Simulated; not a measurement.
# Liquid Al2O3 at 2400 K (210 atoms): cost and accuracy of settings, part 3 of 3

Aim: see how far forces, energy, pressure and gap of liquid Al2O3 at 2400 K (210 atoms) move when the settings change, and what each change costs. A setting counts as converged where the r.m.s. difference of forces stays under 1 % of the r.m.s. force.

Kohn-Sham DFT, PBE, PAW (set soft_2), plane waves.

The cell: 84 Al and 126 O. The network of bonds at the start is that of the classical potential that made the cell. Only the Γ point is sampled, in a cell whose shortest periodic width is 13 Å.

So far, spacing of highest filled and lowest empty level: step 8 (what the reference run shows) 1.06.

**9. Distances and neighbours**

Bonds and neighbours are counted at the geometry of the runs.

Density 2.92 g/cm³, 11.59 Å³ an atom.

Pair distribution functions g(r), in bins of 0.2 Å:

| r (Å) | total | O-O | O-Al | Al-Al |
| --- | --- | --- | --- | --- |
| 1.40 | 0.02 | 0.00 | 0.04 | 0.00 |
| 1.60 | 1.29 | 0.00 | 2.70 | 0.00 |
| 1.80 | 2.02 | 0.00 | 4.19 | 0.00 |
| 2.00 | 0.82 | 0.00 | 1.70 | 0.00 |
| 2.20 | 0.35 | 0.00 | 0.73 | 0.00 |
| 2.40 | 0.42 | 0.70 | 0.31 | 0.14 |
| 2.60 | 0.98 | 1.91 | 0.42 | 0.52 |
| 2.80 | 1.33 | 2.46 | 0.41 | 1.54 |
| 3.00 | 1.33 | 2.00 | 0.57 | 2.10 |
| 3.20 | 1.02 | 1.29 | 0.59 | 1.72 |
| 3.40 | 0.99 | 0.96 | 0.81 | 1.62 |
| 3.60 | 0.95 | 0.73 | 1.04 | 1.20 |
| 3.80 | 1.00 | 0.62 | 1.34 | 0.87 |
| 4.00 | 1.04 | 0.60 | 1.50 | 0.60 |
| 4.20 | 0.99 | 0.50 | 1.40 | 0.86 |
| 4.40 | 1.04 | 0.84 | 1.27 | 0.77 |
| 4.60 | 1.01 | 0.89 | 1.11 | 0.97 |
| 4.80 | 0.99 | 1.19 | 0.90 | 0.81 |
| 5.00 | 1.00 | 1.20 | 0.85 | 1.01 |
| 5.20 | 0.98 | 1.23 | 0.80 | 0.95 |
| 5.40 | 1.00 | 1.27 | 0.73 | 1.18 |
| 5.60 | 0.98 | 1.19 | 0.81 | 1.05 |
| 5.80 | 0.94 | 1.07 | 0.79 | 1.07 |
| 6.00 | 0.98 | 0.82 | 1.04 | 1.20 |
| 6.20 | 1.03 | 0.94 | 1.09 | 1.05 |
| 6.40 | 1.00 | 0.79 | 1.21 | 0.85 |
| 6.60 | 0.98 | 0.78 | 1.17 | 0.84 |

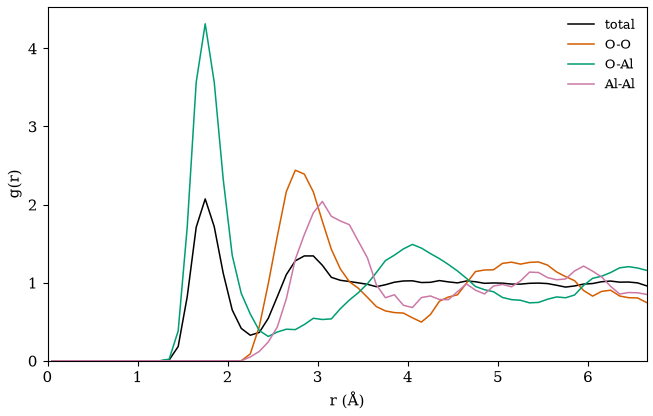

Pair distribution functions, lightly smoothed.

Bonds by pair of elements; cutoffs follow the first minimum of g(r), held within bounds set by covalent radii, and pairs that aren't listed don't count as bonded:

| pair A-B | cutoff (Å) | bonds | mean length (Å) | spread (Å) | shortest (Å) | B about A | A about B |
| --- | --- | --- | --- | --- | --- | --- | --- |
| O-Al | 2.43 | 351 | 1.86 | 0.202 | 1.49 | 2.79 | 4.18 |

How many atoms have how many bonded neighbours:

| element | mean | 2 | 3 | 4 | 5 | 6 |
| --- | --- | --- | --- | --- | --- | --- |
| Al | 4.18 | 0 | 7 | 58 | 16 | 3 |
| O | 2.79 | 33 | 87 | 6 | 0 | 0 |

Bond angles (no mean is given where the spread exceeds 20°):

| angle | count | mean (°) | spread (°) |
| --- | --- | --- | --- |
| O-Al-O | 574 | - | - |
| Al-O-Al | 330 | - | - |

Oxygen atoms by the number of network formers (Si, P, Ge, B, Al, As, Ga) bound to them:

| network formers bound to O | O atoms | per cent |
| --- | --- | --- |
| 0 | 0 | 0 |
| 1 | 0 | 0 |
| 2 | 33 | 26.2 |
| 3 | 87 | 69 |
| 4 | 6 | 4.8 |

Network units: each former by its oxygen neighbours and how many of them bridge to another former:

| former | O neighbours | bridging O | atoms |
| --- | --- | --- | --- |
| Al | 3 | 3 | 7 |
| Al | 4 | 4 | 58 |
| Al | 5 | 5 | 16 |
| Al | 6 | 6 | 3 |

Bond length by coordination (bonds to H left out):

| element | coordination | atoms | mean bond length (Å) |
| --- | --- | --- | --- |
| Al | 3 | 7 | 1.78 |
| Al | 4 | 58 | 1.83 |
| Al | 5 | 16 | 1.91 |
| Al | 6 | 3 | 2.02 |
| O | 2 | 33 | 1.77 |
| O | 3 | 87 | 1.87 |
| O | 4 | 6 | 1.97 |

Rings of the network by King's shortest-path rule, up to 12 atoms, one path for each pair of neighbours; H, halogens, alkali and alkaline-earth atoms are left out, and the last column divides by all other atoms, bonded or not:

| ring size (atoms) | rings | per network atom |
| --- | --- | --- |
| 4 | 35 | 0.167 |
| 6 | 72 | 0.343 |
| 8 | 132 | 0.629 |
| 10 | 78 | 0.371 |
| 12 | 25 | 0.119 |

For some of the pairs, g(r) has its first main peak near 2.8 Å (O-O), 1.7 Å (O-Al) and 3.1 Å (Al-Al). By these cutoffs 69 % of Al atoms have 4 and 69 % of O atoms have 3 bonded neighbours. 26 % of the oxygens bridge two formers (Al) and 0 % are non-bridging; 69 % join three; 5 % join four. The commonest Al unit has 4 oxygens, 4 of them shared with other formers (58 of 84 atoms). Bonds at O atoms with 2 neighbours average 1.77 Å, against 1.97 Å at those with 4. Rings of 8 atoms are the most common (39 % of those counted); sizes run from 4 to 12, where the search stops.

The surroundings of Al78, picked at random, nearest first, numbered as they follow in the input and with coordinates relative to it.

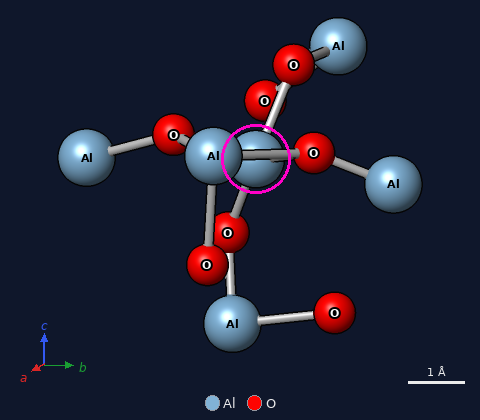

The atoms of the table, within 3.2 Å (arrows a, b, c point along x, y, z); some may hide others; the central atom is ringed.

| atom | x | y | z | distance (Å) | bonds | intrinsic-atomic-orbital charge (e) | Fx | Fy | Fz (eV/Å) |
| --- | --- | --- | --- | --- | --- | --- | --- | --- | --- |
| Al78 | 0.00 | 0.00 | 0.00 | 0.00 | 4 | 1.35 | 0.09 | 1.26 | 5.38 |
| O168 | -0.31 | -0.63 | -1.47 | 1.62 | 2 | -0.92 | -3.08 | -2.70 | -0.67 |
| O93 | 0.95 | 1.41 | 0.40 | 1.75 | 3 | -0.93 | 2.60 | -2.69 | -0.07 |
| O185 | -0.86 | 0.44 | 1.60 | 1.87 | 2 | -0.89 | -1.45 | -0.81 | -0.13 |
| O190 | 1.37 | -1.13 | 0.66 | 1.89 | 3 | -0.87 | -2.05 | -2.73 | -0.13 |
| Al37 | 2.68 | 0.06 | 0.60 | 2.75 | 6 | 1.28 | 1.13 | 1.13 | -1.55 |
| Al9 | 0.38 | 2.75 | -0.21 | 2.78 | 3 | 1.36 | -5.24 | 3.15 | -3.19 |
| O110 | 2.53 | -0.10 | -1.46 | 2.93 | 3 | -0.88 | -0.02 | 0.02 | 0.86 |
| Al73 | 1.05 | -2.89 | 0.05 | 3.07 | 4 | 1.37 | 2.59 | 1.78 | 2.57 |
| Al56 | 0.13 | -0.40 | -3.05 | 3.08 | 4 | 1.39 | -0.67 | 6.05 | 2.22 |
| O86 | -3.00 | -0.79 | 0.43 | 3.13 | 3 | -0.84 | 0.54 | 1.72 | 0.61 |
| O158 | 0.19 | 1.56 | -2.71 | 3.14 | 3 | -0.84 | 1.15 | 0.34 | -1.65 |
| Al15 | -2.65 | 0.71 | 1.61 | 3.18 | 4 | 1.27 | 2.94 | -1.09 | -7.33 |

The column of bonds counts only the pairs O-Al within 2.43 Å; other neighbours, such as metal atoms beside each other in a compound, aren't counted, and periodic images can show an atom twice.

**10. Results**

```yaml
free_energy_per_atom: -556.3365 eV/atom
pressure: 6.21 GPa
r_m_s_force_component: 2.555 eV/Å
spacing_of_highest_filled_and_lowest_empty_level: 1.063 eV
wall_time_of_the_5_dft_runs: 2.3 min
```

No finished run tests a higher cutoff or a denser k-mesh on its own, so convergence there is open. Of the numerical variants, support functions low (0.038 %) stays within 1 % of the reference. Among the changes of functional, dispersion, potentials or spin set against this reference, functional r2SCAN (500 eV) moves the forces most, by 126 meV/Å r.m.s. (4.9 %). At 210 atoms the run with support functions low takes roughly 3.0 times the time of plane waves (whose run also made extra analyses, so the like-for-like ratio is larger), in 13 SCF cycles against 11. Differences between support functions and plane waves include what basis error the plane-wave run still has.

Between filled and empty levels lie 1.06 eV (at Γ alone); a semilocal functional tends to put such gaps too low. In a disordered cell it changes from sample to sample and from frame to frame. By these cutoffs 69 % of Al atoms have 4 and 69 % of O atoms have 3 bonded neighbours. 26 % of the oxygens bridge two formers (Al) and 0 % are non-bridging; 69 % join three; 5 % join four.

What to keep in mind: The force components of 2.6 eV/Å r.m.s. hold both thermal displacement and the mismatch between the potential that made the cell and DFT. The stress is far from hydrostatic: its diagonal is 9.0, 5.2, 4.4 GPa, compression counted positive. The pressure of 6.2 GPa is that of one thermal frame, in which the classical model's bond lengths enter as well as the volume, without the kinetic term.

Wall times in the study that this comes from, which may hold more runs than are used here (SCF and DOS, Al2O3, 210 atoms, k-mesh 1×1×1), all on 16 threads of AMD EPYC 9R45 (Zen 5), shared host:

| level | cutoff | runs | wall time |
| --- | --- | --- | --- |
| PBE | 420 eV | 1 | 13 s |
| PBE, low-accuracy support functions | 420 eV | 1 | 38 s |
| PBE | 1240 eV | 1 | 48 s |
| r2SCAN | 500 eV | 2 | 20 s each |

[Logs are printed without paths, hosts, clocks, repeated set-up lines and the standing remarks that a program may print on its own settings, such as how far it seeks lower states.]

[Hosts, paths, dates, database ids (printed as entryN), source tags and the programs' standing remarks are cut or masked in the printed files.]
